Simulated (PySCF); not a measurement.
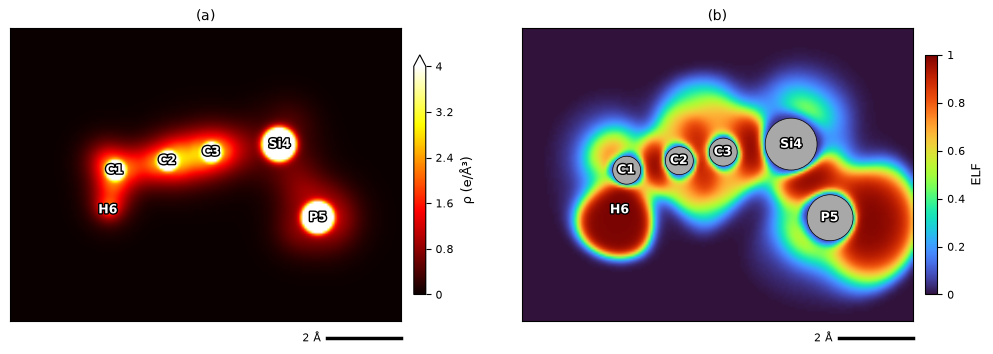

The picture shows: C$_{3}$H$_{7}$PSi (SMILES CC#C[SiH2]P). (a) total electron density; (b) electron localisation function on the plane of atoms C3, Si4 and P5. Grey discs cover the atomic cores in the ELF map.

Geometry: GFN2-xTB.

Method: PBE0/pcSseg-1, SCF density, gas phase, non-relativistic (PySCF).

Input

```
{"job": {"kind": "nmr", "xc": "PBE0", "basis": "pcSseg-1"}, "charge": 0, "multiplicity": 1}
C      2.617992     0.308835    -0.338769
C      1.282314    -0.001604     0.115497
C      0.173064    -0.268892     0.507954
Si    -1.572781    -0.612838     0.995648
P     -3.016128     0.229773    -0.507872
H      2.570393     0.907471    -1.248502
H      3.152684     0.870532     0.426872
H      3.164433    -0.610490    -0.548217
H     -1.785664    -2.062986     1.043027
H     -1.852106     0.033050     2.282247
H     -2.339304    -0.253916    -1.611449
H     -2.393698     1.460381    -0.598334
```

Command:

```sh
OMP_NUM_THREADS=1 python probes_run.py task.json out
```

Read the bonding off the picture.

Answer.
- The plane passes through C, Si, P and H nuclei.
- C–C (1.21 Å): ρ at the midpoint is about 2.7 e/Å³; the ELF peaks at about 0.85 between the atoms; a multiple bond.
- C–Si (1.85 Å): ρ is about 0.93 e/Å³ halfway; the ELF peaks at about 0.95 between the atoms; a shared electron pair.
- Si–P (2.25 Å): the density is about 0.75 e/Å³ at the midpoint; the ELF peaks at about 0.95 between the atoms; localised, covalent bonding.
- C–H (1.09 Å): ρ is about 2 e/Å³ halfway; the ELF climbs to about 1 towards the hydrogen, as it does in any bond to H (a covalent bond by its length).
- The ELF also peaks beside P5, away from the bonds: lone-pair regions.

Time and hardware: the PBE0/pcSseg-1 NMR shielding run behind this (12 atoms in its input) took 11 s of wall time on one thread of Intel Xeon 6975P-C, with a peak memory of 0.64 GiB. The host was shared with other jobs, which can slow a run.
